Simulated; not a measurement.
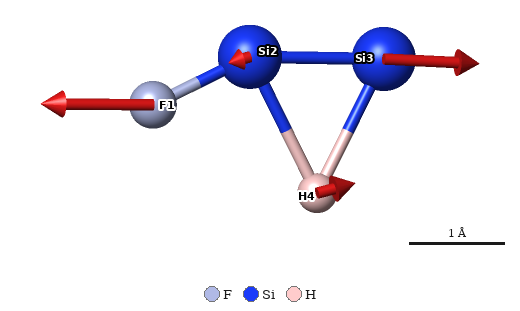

A relaxation of Si2HF. The starting structure is drawn; red arrows show the displacements, 2 times their true length. The two geometries are superimposed by the best rigid fit.

A ball-and-stick model, seen at a tilt.

These are results of RKS PBE-D4/def2-SVP, not measurements.

The input:
```yaml
crystal:
  periodic: [false, false, false]
  atoms:
    - {symbol: F, position_ang: [-0.614363, -0.277692, 1.177272]}
    - {symbol: Si, position_ang: [0.173260, 0.257315, 0.477048]}
    - {symbol: Si, position_ang: [0.818296, 0.534789, -0.821983]}
    - {symbol: H, position_ang: [-0.377192, -0.514413, -0.832338]}
basis:
  gaussian: {orbitals: def2-SVP}
hamiltonian: {xc: pbe, dispersion: d4}
relax: {f_tol: 0.03, max_steps: 250}
```

Run as
```bash
dft run in.yaml --threads 2 --pin off --events-out ev --progress --plain --max-ram 4352MiB
```

What did the optimiser do to the structure, and how much energy did it gain?

Answer. F1 moves most after the best rigid fit: 0.62 Å. Largest moves by element: F 0.62 Å, Si 0.53 Å, H 0.22 Å. Near-neighbour distances that change, for instance: Si2–Si3 1.477 → 2.127 Å, F1–Si2 1.182 → 1.637 Å, Si2–H4 1.616 → 1.726 Å, Si3–H4 1.591 → 1.698 Å. Among the angles between lasting bonds that change: Si2–H4–Si3 54.8° → 76.8°, F1–Si2–H4 92.1° → 112.1°, Si2–Si3–H4 63.5° → 52.2°. After 6 geometry steps the energy has fallen by 1799.5 kJ/mol. The largest force component goes from 40 to 0.019 eV/Å.

A run of the calculation behind this (4 atoms in its input) took 4.1 s on 2 threads of Intel Xeon 6975P-C. The host was shared, so the time is rough. The program was a development build.
